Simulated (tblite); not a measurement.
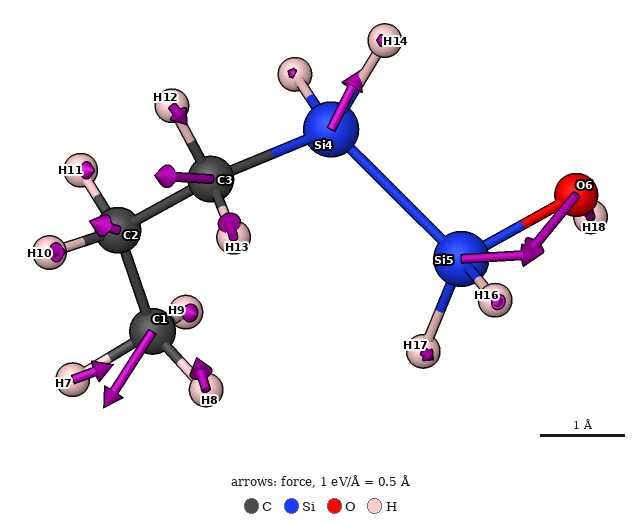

Starting geometry of C₃H₁₂OSi₂ with the computed forces as purple arrows. Style: ball-and-stick. Shown at a tilt.

These are results of GFN2-xTB geometry optimisation, gas phase (tblite), not measurements. 

What follows when this structure is relaxed?

It isn't relaxed: the largest force vector, on the O atom, is 2.26 eV/Å. The final displacements follow the starting forces only in part (cosine between the two patterns 0.33). An H atom moves most after the best rigid fit: 0.49 Å. Largest moves by element: H 0.49 Å, O 0.26 Å, Si 0.12 Å, C 0.07 Å. Some distances before and after: O–Si 1.721 → 1.632 Å, Si–Si 2.224 → 2.310 Å, C–Si 1.841 → 1.908 Å, C–H 1.134 → 1.088 Å. Bond angles that change, for instance: Si–O–H 113.4° → 122.4°, Si–Si–H 107.5° → 115.9°, O–Si–H 106.7° → 99.5°. Among other motions, groups turn about O–Si by about 50°. The energy falls by 0.554 eV in 88 geometry steps. The run took 1.1 s on 1 thread of Arm Neoverse N1, on a shared host.
